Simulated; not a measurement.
GeH2Cl2O (SMILES [OH][GeH]([Cl])[Cl]): the electronic atomisation energy, rung by rung

GeH2Cl2O has 6 atoms, charge 0, and is taken as a singlet. As SMILES, `[OH][GeH]([Cl])[Cl]`. The coordinates come from a PBE0-D4/def2-TZVP relaxation. This is one conformer, not always the lowest.

Quantity: the electronic atomisation energy, in eV. The values are calculated. Electronic energies at fixed atoms, without zero-point motion or spin-orbit coupling.

| level | kind | program | value (eV) | less CCSD(T)/cc-pVDZ | CPU time (all runs) |
| --- | --- | --- | --- | --- | --- |
| HF/cc-pVDZ | Hartree–Fock | unnamed code | 12.63 | -4.58 | 2.4 s |
| SVWN5/cc-pVDZ | LDA | unnamed code | 21.87 | +4.66 | 3.3 s |
| BLYP/cc-pVDZ | GGA | unnamed code | 18.00 | +0.79 | 5.1 s |
| PBE0/cc-pVDZ | global hybrid | unnamed code | 18.34 | +1.13 | 4.9 s |
| wB97M-V/cc-pVDZ | range-separated hybrid | unnamed code | 18.75 | +1.54 | 33 s |
| B2PLYP/cc-pVDZ | double hybrid | unnamed code | 17.92 | +0.71 | 7.3 s |
| RPA@PBE0/cc-pVDZ | RPA | unnamed code | 16.59 | -0.62 | 7.3 s |
| MP2/cc-pVDZ | perturbation theory | unnamed code | 17.79 | +0.58 | 2.7 s |
| CCSD(T)/cc-pVDZ | coupled cluster or CI | unnamed code | 17.21 | 0.00 | 9.8 s |

Differences are taken from CCSD(T)/cc-pVDZ for orientation; it has basis-set and higher-order errors of its own. All-electron rows without a relativistic Hamiltonian named are non-relativistic. The values span 12.63 to 21.87 eV. In the correlated wave-function rows the outer d shell of Ge is correlated, in sets not made for it. CPU times are rough (shared hosts): they show what a rung costs within a factor of a few.

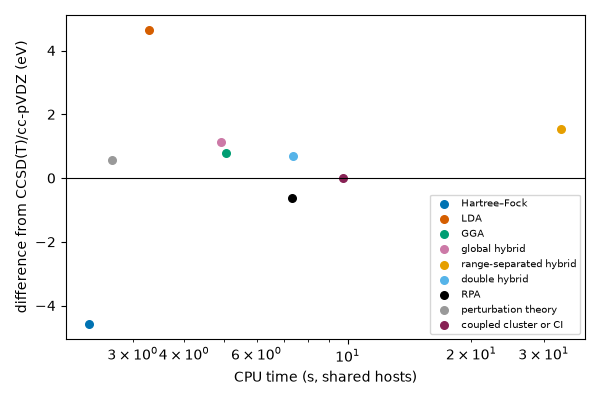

Difference from CCSD(T)/cc-pVDZ against processor time, one point a level.

Hardware used for the timed runs behind this: one thread of AMD EPYC 9R45 (Zen 5). The machines were shared with other jobs. The program was a development build.
